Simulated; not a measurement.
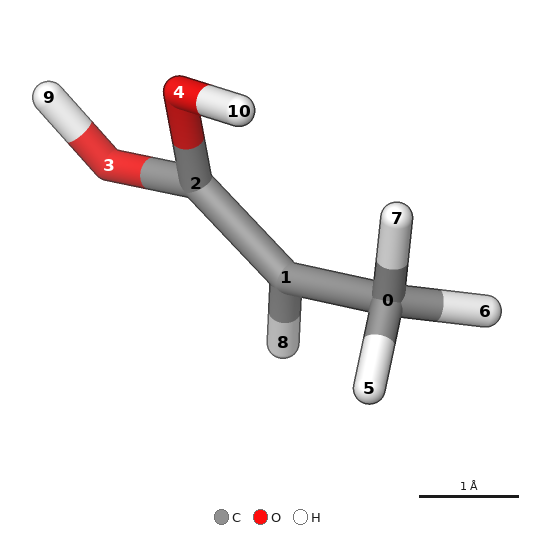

The structure as it stands in the input. Atoms are numbered from 0, in the order of the input.

Input:

```yaml
crystal:
  periodic: [false, false, false]
  atoms:
    - {symbol: C, position_ang: [-0.978589, -0.519694, 1.040314]}
    - {symbol: C, position_ang: [0.330700, 0.079548, 0.650082]}
    - {symbol: C, position_ang: [0.699673, 0.368037, -0.595853]}
    - {symbol: O, position_ang: [1.878279, 0.943058, -0.891802]}
    - {symbol: O, position_ang: [-0.018946, 0.153908, -1.724754]}
    - {symbol: H, position_ang: [-0.880818, -1.558162, 1.375669]}
    - {symbol: H, position_ang: [-1.439410, 0.037644, 1.861059]}
    - {symbol: H, position_ang: [-1.713951, -0.515957, 0.227865]}
    - {symbol: H, position_ang: [1.052315, 0.304701, 1.424642]}
    - {symbol: H, position_ang: [1.963313, 0.964623, -1.850338]}
    - {symbol: H, position_ang: [-0.827266, -0.314607, -1.496286]}
basis:
  gaussian: {orbitals: def2-SVP}
hamiltonian: {xc: {name: BLYP}}
md: {timestep: 0.5 fs, n_steps: 50, ensemble: nvt_langevin, temperature: 1500, initial_velocities: maxwell_boltzmann, friction: 0.01, seed: 502}
```

Command:

```sh
dft run in.yaml --threads 4 --pin off --events-out ev --progress --plain --max-ram 10444MiB
```

Output (its end):

```
mean field -7293.64616723 eV, -268.0365528349 hartree, gradient 1.9e-5 eV, S^2 0.000000; 1 other end points of the search recorded, 0 dependent functions left out
the calculation of the forces begins
reference -7293.64645419 eV, -268.0365633802 hartree; 20, 20 occupied and 80, 80 virtual orbitals, 1108 factors
md step    50: t =    25.00 fs  T =  1481.2 K  F+E_penalty+E_count = -7293.64616723 eV  E_kin = 2.106001 eV  (32 SCF iters)
Total energy: -7293.64645419 eV, -268.0365633802 hartree
Atom 0 at    -1.071500    -0.306678     1.004867 Å, force     0.656277     3.013685    -0.636172 eV/Å
Atom 1 at     0.413357    -0.122864     0.587017 Å, force    -1.341572     0.142832    -1.475743 eV/Å
Atom 2 at     0.711050     0.385898    -0.660251 Å, force     0.915771    -0.405793     1.445037 eV/Å
Atom 3 at     1.885583     1.120237    -0.782976 Å, force     0.120495    -0.578666    -0.575561 eV/Å
Atom 4 at    -0.106651     0.317443    -1.754450 Å, force     2.449478     1.016042    -0.891982 eV/Å
Atom 5 at    -1.459198    -1.277712     1.231154 Å, force    -0.357661    -1.239068     0.304678 eV/Å
Atom 6 at    -1.198415     0.406976     1.874385 Å, force    -0.117727    -0.810043    -0.019761 eV/Å
Atom 7 at    -1.770728     0.233062     0.247023 Å, force     0.726969    -0.986704     0.599496 eV/Å
Atom 8 at     1.248855    -0.228171     1.275268 Å, force     0.018414     0.308660     0.542040 eV/Å
Atom 9 at     2.624516     0.728498    -1.324234 Å, force    -0.940839    -0.033048     0.038408 eV/Å
Atom 10 at    -0.988204     0.248393    -1.445902 Å, force    -2.129606    -0.427897     0.669561 eV/Å
Dipole moment:    -0.073739    -0.158298    -0.021810 e Å
```

Self-consistency was reached.

Run time: the run behind this (11 atoms in its input) took 45 s on 4 threads of Arm Neoverse V1. The host was shared, so the time is rough. The program was a development build.
